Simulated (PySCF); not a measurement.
NMR shielding calculation, with input and output: C$_{2}$H$_{7}$OPSi

- system: C$_{2}$H$_{7}$OPSi
- method: GIAO PBE0/pcSseg-1 NMR shielding, non-relativistic, IEF-PCM dichloromethane (PySCF 2.14.0)

The geometry comes from this level: PBE0-D3(BJ)/def2-SVP. It belongs to a series of runs on one base structure; here: solvent dichloromethane. Figures and captions count atoms from 1; the log counts them from 0 in places.

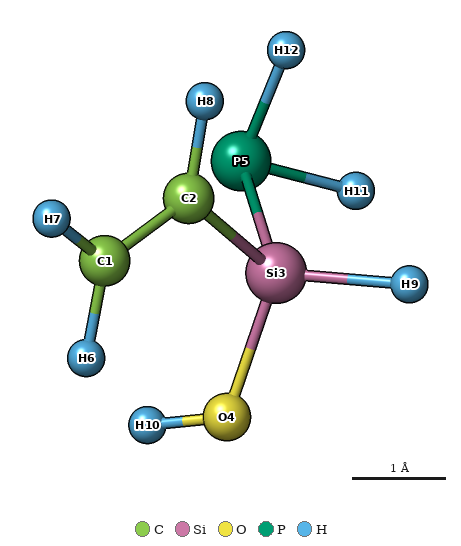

The structure as given in the input (ball-and-stick view, seen at a tilt; atoms are numbered from 1 in the order of the input).

Input file:
```
{"job": {"kind": "nmr", "xc": "PBE0", "basis": "pcSseg-1", "solvent": "dichloromethane", "pop": true}, "charge": 0, "multiplicity": 1}
C     -1.972883    -0.279715    -0.195948
C     -0.937686     0.567254    -0.242244
Si     0.684462     0.160343     0.586653
O      0.627254    -1.372035     1.249337
P      2.290600     0.235311    -1.013544
H     -1.901787    -1.229081     0.347169
H     -2.930902    -0.065613    -0.682897
H     -1.055140     1.511670    -0.790439
H      0.963158     1.074215     1.729064
H      0.657329    -2.098876     0.619546
H      3.343587     0.596062    -0.118888
H      1.987514     1.587846    -1.362439
```

The first line tells a small driver script what to run in PySCF; the rest is the geometry in Å.

Run on 1 CPU thread, shared host.

Run as:
```bash
OMP_NUM_THREADS=1 python <driver script> task.json out
```

The program's output:
```
coarse grid: 10848 points
cycle   1  E = -785.9151755580  dE =  2.838e-01  |g| = 7.137e-01  |ddm| = 3.056e+00
cycle   2  E = -785.8006904456  dE =  1.145e-01  |g| = 1.062e+00  |ddm| = 1.387e+00
cycle   3  E = -786.0092415546  dE = -2.086e-01  |g| = 8.869e-02  |ddm| = 9.527e-01
cycle   4  E = -786.0107764596  dE = -1.535e-03  |g| = 3.357e-02  |ddm| = 1.008e-01
cycle   5  E = -786.0110426859  dE = -2.662e-04  |g| = 9.199e-03  |ddm| = 3.062e-02
cycle   6  E = -786.0110609044  dE = -1.822e-05  |g| = 3.822e-03  |ddm| = 9.722e-03
cycle   7  E = -786.0110645126  dE = -3.608e-06  |g| = 6.541e-04  |ddm| = 3.173e-03
final grid: 95080 points
cycle   8  E = -786.0502991637  dE = -1.758e-05  |g| = 7.043e-03  |ddm| = 2.211e-02
cycle   9  E = -786.0502928564  dE =  6.307e-06  |g| = 9.093e-03  |ddm| = 1.299e-02
cycle  10  E = -786.0503104929  dE = -1.764e-05  |g| = 9.641e-04  |ddm| = 7.142e-03
cycle  11  E = -786.0503106752  dE = -1.822e-07  |g| = 1.153e-04  |ddm| = 8.566e-04
cycle  12  E = -786.0503106776  dE = -2.494e-09  |g| = 4.141e-05  |ddm| = 1.242e-04
cycle  13  E = -786.0503106780  dE = -3.242e-10  |g| = 1.923e-05  |ddm| = 5.458e-05
```

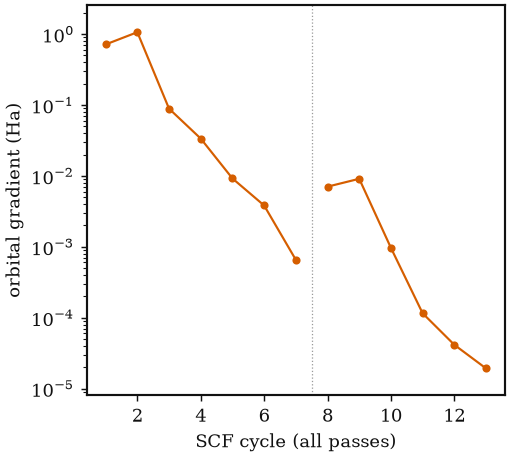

Convergence of the self-consistent field: orbital gradient against the SCF cycle. The dotted line marks the change from a coarse to the final integration grid. The first 7 cycles use a coarse grid, the final grid takes over at cycle 8, and the field converges after 13 cycles in all.

```
converged SCF energy = -786.0503106780

GIAO shielding tensors (ppm)
atom      isotropic    diamagn.    paramagn.     s11        s22        s33       span
  0 C       38.472     254.873    -216.401    -90.935     34.839    171.511    262.447
  1 C       38.676     263.679    -225.002    -81.499     34.186    163.343    244.842
  2 Si     351.060     880.060    -529.000    298.437    339.925    414.817    116.381
  3 O      308.535     390.612     -82.077    280.245    304.694    340.668     60.423
  4 P      583.034     967.913    -384.879    527.133    596.653    625.317     98.183
  5 H       24.853      31.542      -6.689     20.903     23.817     29.839      8.936
  6 H       24.654      28.907      -4.253     21.507     24.237     28.219      6.712
  7 H       24.868      31.997      -7.129     22.287     24.551     27.767      5.480
  8 H       25.568      29.028      -3.461     22.381     24.019     30.304      7.923
  9 H       29.774      31.854      -2.080     22.243     24.760     42.318     20.076
 10 H       29.076      28.588       0.488     24.281     25.953     36.993     12.712
 11 H       29.492      29.789      -0.298     24.421     26.838     37.215     12.794
```

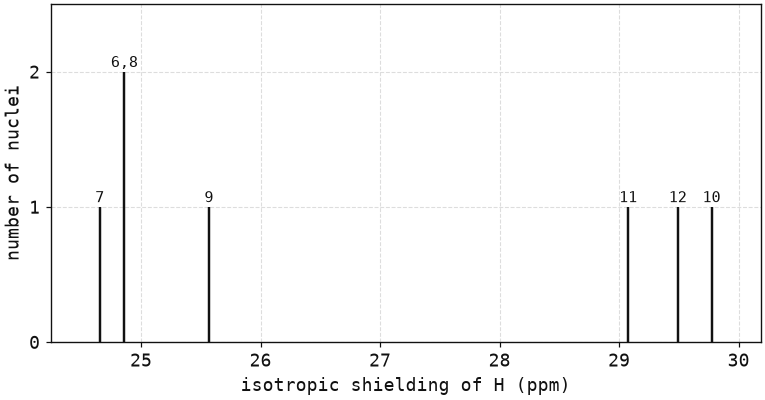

Isotropic shieldings of the hydrogen nuclei in this fixed geometry, labelled by atom number; shielding grows to the right, so chemical shift grows to the left. The least shielded is H7 (24.7 ppm), the most shielded H10 (29.8 ppm).

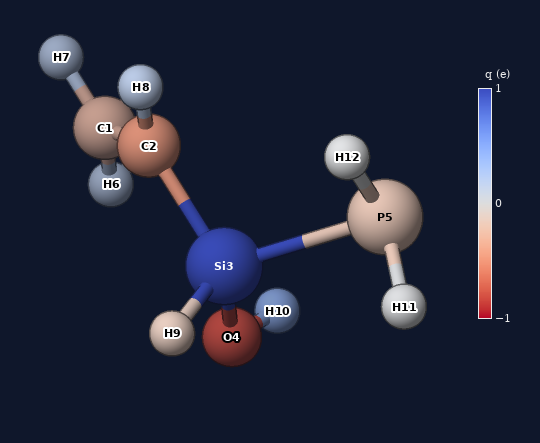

IAO charges, as the colour of each atom (ball-and-stick view, seen at a tilt; atoms are numbered from 1 in the order of the input). By element: C −0.46 to −0.27, Si +0.98, O −0.80, P −0.18 and H −0.13 to +0.38 e.

Summary:

```csv
quantity,value
outcome,converged
total energy,−786.050311 hartree
HOMO,−7.33 eV
LUMO,−0.52 eV
dipole moment,1.28 D
"isotropic shielding, C",38.5 to 38.7 ppm
"isotropic shielding, Si",351.1 ppm
"isotropic shielding, O",308.5 ppm
"isotropic shielding, P",583.0 ppm
"isotropic shielding, H",24.7 to 29.8 ppm
wall time,31 s
peak memory,0.74 GiB
```

Hardware used: one thread of AMD EPYC. The machine was shared with other jobs.
